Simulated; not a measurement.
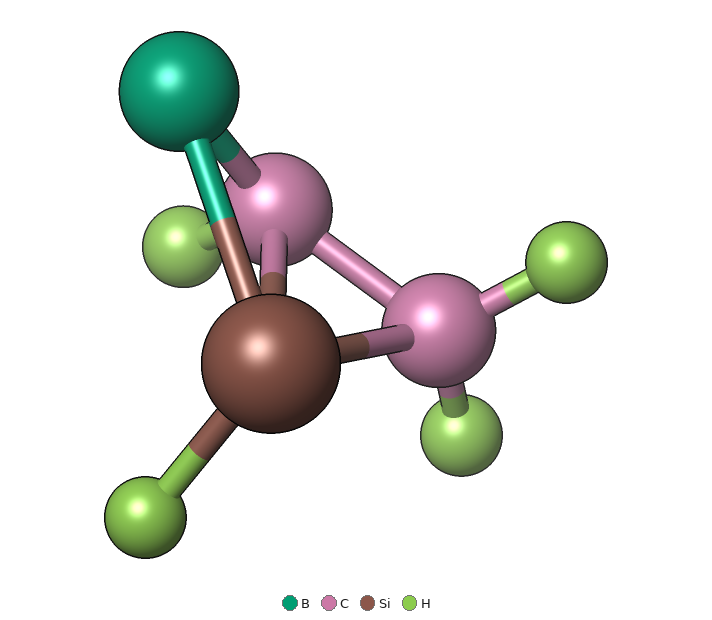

Charge −1, singlet. Computed geometry: PBE0-D4/def2-TZVPD optimisation. No frequency run is at hand to confirm it as a minimum. Level of theory: RKS PBE-D4/def2-TZVPPD.

Computed properties:

The species is C₂H₄BSi⁻.
- dispersion correction: −20.7 kJ/mol

Run time: the PBE-D4/def2-TZVPPD run behind this (8 atoms in its input) needed 1.6 s of wall time on 2 threads of Intel Xeon 6975P-C. The host was shared, and the program was a development build.
